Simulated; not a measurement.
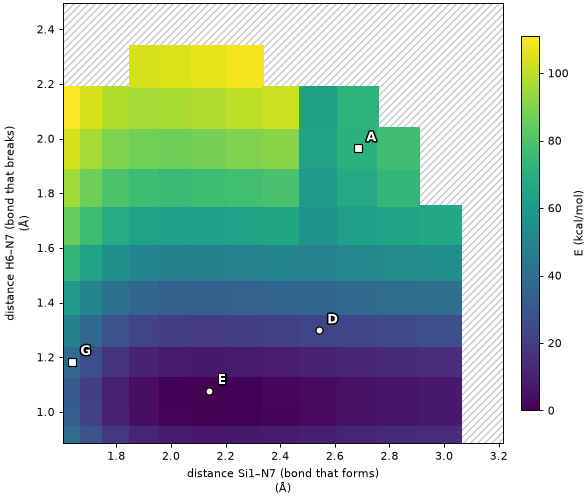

The reacting system F₂H₅NOSi (fragments F₂H₂OSi + H₃N where the first distance is long, F₂H₄NOSi + H where the second is long). Coordinates scanned: (1) distance Si1–N7 (bond that forms); (2) distance H6–N7 (bond that breaks). Relaxed at each point: all other coordinates. The grid has 13 × 13 points. At 37 points there is no value. Points are written as (first, second). All energies are given in kcal/mol relative to the lowest grid point. Energies and slopes of some neighbouring points disagree (a jump in structure or state, or too coarse a mesh). The reference is spin-restricted, so regions where a bond is pulled apart into radicals lie too high. Method: RKS PBE-D4/def2-SVP.

The picture shows one coloured cell a grid point, hatched blanks where no value was computed, lettered points.

Is E the lowest point of the computed grid?

Answer. Yes. E, at (2.140 Å, 1.078 Å), has the lowest energy of the grid.

Rank the lettered points by energy, lowest first.

Answer. E (0 kcal/mol), D (22 kcal/mol), G (38 kcal/mol), A (71 kcal/mol).

Cost: the run behind this (10 atoms in its input) took 39 min of wall time on one thread of Arm Neoverse V2. The command was `dft run input.yaml --threads 1 --pin off --max-ram 2560MiB --backend cpu --events-out ev --progress --plain --runs-dir out`. The host was shared with other jobs. The program was a development build.
